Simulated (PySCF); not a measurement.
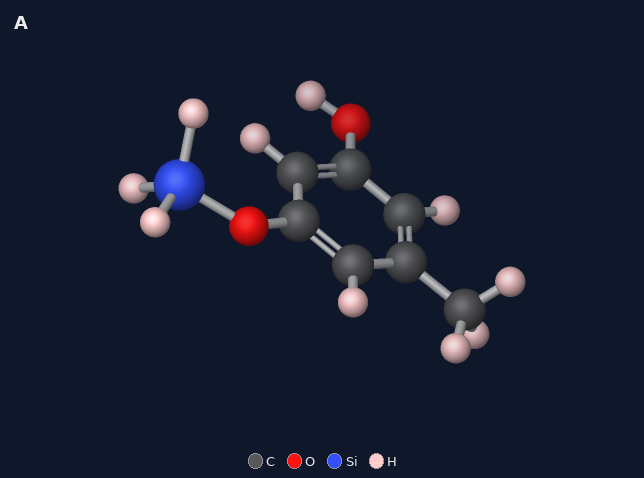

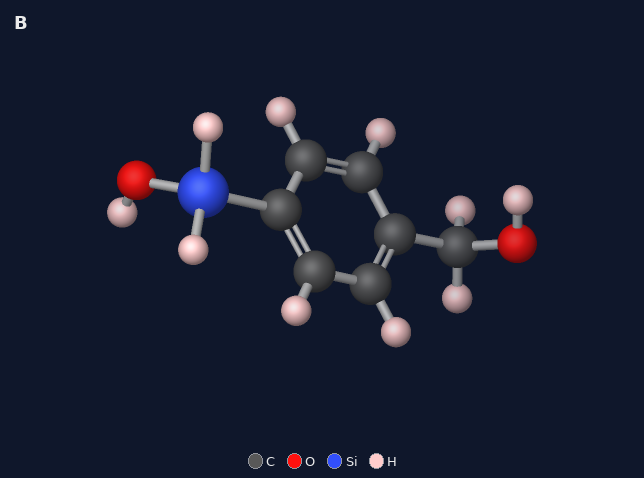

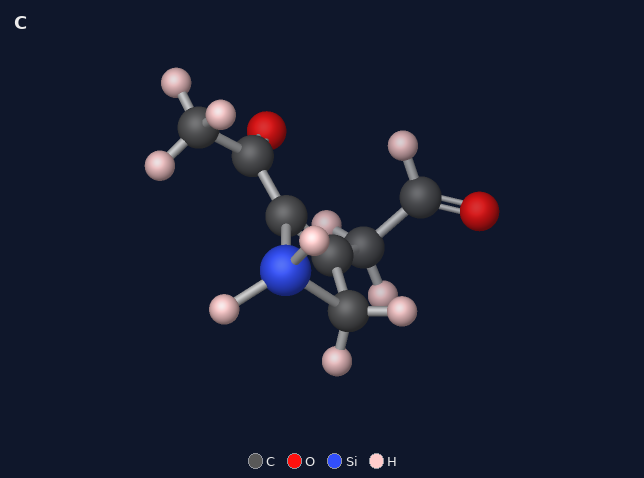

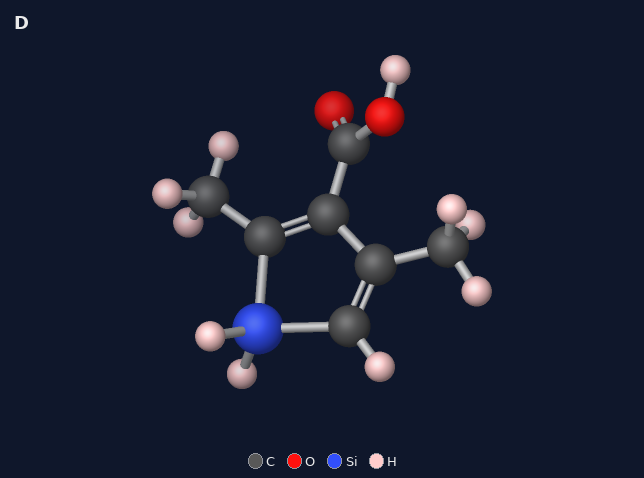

4 stationary structures of one formula. Geometries: GFN2-xTB. Electronic energies: PBE0/pcSseg-1 (PySCF 2.14.0), without zero-point energy. No frequency run is at hand to confirm each as a minimum. Each is one conformer, not always the lowest.

> Which structure is the most stable?

B is lowest; A lies 5.2 kcal/mol above it, D lies 25.8 kcal/mol above it, C lies 48.6 kcal/mol above it. A is `Cc1cc(O)cc(O[SiH3])c1`, B is `OCc1ccc([SiH2]O)cc1`, C is `CC(=O)C1=C(CC=O)C[SiH2]1`, D is `CC1=C[SiH2]C(C)=C1C(=O)O`.

The geometry is semi-empirical. Around Si such bond lengths and angles can be off by a tenth of an ångström or more and by several degrees, and values that hang on the shape move with them.

Cost: 4 timed runs behind this (PBE0/pcSseg-1 NMR shielding; inputs of 20 atoms) needed 50 s to 1.9 min of wall time each, on one thread of Arm Neoverse N1 or Arm Neoverse V1. The hosts were shared with other jobs.
